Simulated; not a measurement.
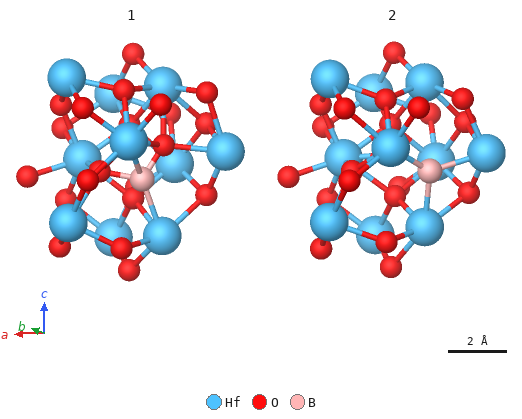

Two geometries of a defect cell of composition Hf32O64B, drawn at one scale. One is the start of a relaxation, the other its converged end. A ball-and-stick model of the atoms within 4.2 Å of the atom that moves most (axes of the cell of the calculation (origin shifted)), seen from a free direction.

All numbers below come from DFT, PBEsol, PAW, plane waves. (plane-wave cutoff 420 eV; k-point mesh 1 × 1 × 1; mesh shifted by (0.25, 0.25, 0.25); collinear spin; atoms relaxed in a fixed cell; force threshold 0.03 eV/Å; at most 80 steps)

**Which of the two is the end point?**

Structure 1 is the relaxed one. After 29 geometry steps the energy has fallen by 10.946 eV per cell of the calculation. Largest force component: 10 eV/Å at the start, 0.011 eV/Å at the end. The atom that moves furthest is an O atom (1.46 Å roughly along [−3 1 0]). By element the largest moves are O 1.46 Å, B 1.01 Å, Hf 0.32 Å. The lattice vectors keep their values. Some distances before and after: Hf–O 1.919 → 3.444 Å, B–O 2.728 → 1.511 Å, Hf–O 3.380 → 2.180 Å, B–Hf 2.128 → 3.084 Å. New bonds form, among them: B–O (1.88 → 1.41 Å), B–O (2.73 → 1.51 Å), Hf–O (3.38 → 2.18 Å). Bonds break, among them: B–Hf (2.13 → 3.08 Å), Hf–O (1.92 → 3.44 Å). Bond angles that change, for instance: Hf–B–Hf 124.5° → 145.3°, Hf–O–Hf 126.2° → 116.1°, Hf–O–Hf 130.5° → 138.7°. The program noted that the starting moments weren't kept.

Timing: the PBEsol relaxation behind this (97 atoms in its input) took 49 s on one NVIDIA GB200 GPU, with 8 threads of Arm Neoverse V2. Launch command: `dft run in.yaml --threads 8 --pin off --max-ram 118750MiB --runs-dir r --events-out ev --progress --plain --backend cuda --devices 0, --max-vram 170GiB`. The host was shared, and the program was a development build.
